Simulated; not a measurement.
# TiC+ (sextet): inputs that go wrong

2 inputs are run for TiC+ (sextet) as typed; the log has to tell whether the result can be used and what must change.

The runs use an electronic-structure code, Gaussian basis; the settings change from run to run.

17 further runs of the same task are left out: 7 for a known fault of the program, 2 that didn't finish, 8 set aside as unsound or not needed.

**1. The system**

The geometry is a PBE0/def2-TZVP stationary point (not a proven minimum) of the parent state, kept for this charge and spin.

2 atoms, charge 1, spin multiplicity 6.

Atoms are counted from 1 here; the program's logs count them from 0.

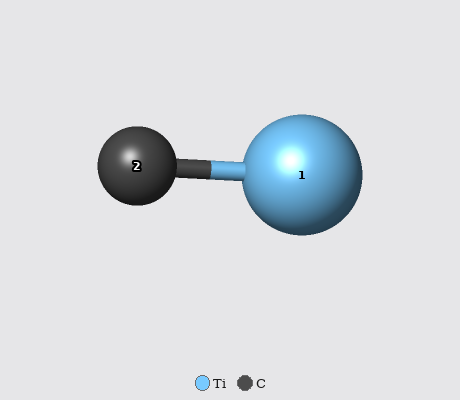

The geometry (titanium blue, carbon dark grey); atoms are numbered from 1 in the order of the file.

**2. Attempt 1**

in.yaml

```yaml
crystal:
  periodic: [false, false, false]
  atoms:
    - {symbol: Ti, position_ang: [0.000000, 0.000000, 0.000000]}
    - {symbol: C, position_ang: [0.000000, 0.000000, 1.771600]}
basis:
  gaussian: {orbitals: STO-3G}
total_charge: 1
magnetization: {spin_polarized: false, initial_magnetization: 5}
hamiltonian: {xc: pbe}
correlation: {method: sc_nevpt2, electrons: outside_noble_gas, active_space: {window: {electrons: 7, orbitals: 7}}}
```

Run with:

```sh
dft run in.yaml --threads 1 --pin off --events-out ev --progress --plain --max-ram 2393MiB
```

The log of the run:

```text
Error: invalid value for `correlation.active_space`: it starts from restricted Hartree–Fock orbitals; set hamiltonian.xc: hf without magnetization.spin_polarized
```

Wall time 0.03 s (1 thread of Arm Neoverse V2, shared host).

**Diagnosis.** The run was refused. An active space is asked on a functional's orbitals. To mend it, start from Hartree-Fock.

**3. Attempt 2**

in.yaml

```yaml
crystal:
  periodic: [false, false, false]
  atoms:
    - {symbol: Ti, position_ang: [0.000000, 0.000000, 0.000000]}
    - {symbol: C, position_ang: [0.000000, 0.000000, 1.771600]}
basis:
  gaussian: {orbitals: 6-31G}
total_charge: 1
magnetization: {spin_polarized: false, initial_magnetization: 6}
correlation: {active_space: {window: {electrons: 5, orbitals: 9}}}
accuracy: high
output: {forces: true}
```

The command is unchanged.

The log of the run:

```text
Error: a molecule whose nuclei and cores have a total charge of 28 cannot have a net charge of 1 together with 6 unpaired electrons
```

It took 0.03 s on 1 thread of Arm Neoverse V2, shared host.

**Diagnosis.** The run was refused. The number of unpaired electrons doesn't fit the electron count. Cure: make charge and initial_magnetization agree.

**4. How the runs ended**

| attempt | level | ended | cause | time |
| --- | --- | --- | --- | --- |
| 1 | NEVPT2(7,7)/STO-3G | refused | an active space is asked on a functional's orbitals | 0.03 s |
| 2 | CASSCF(5,9)/6-31G | refused | the number of unpaired electrons doesn't fit the electron count | 0.03 s |

2 refused.
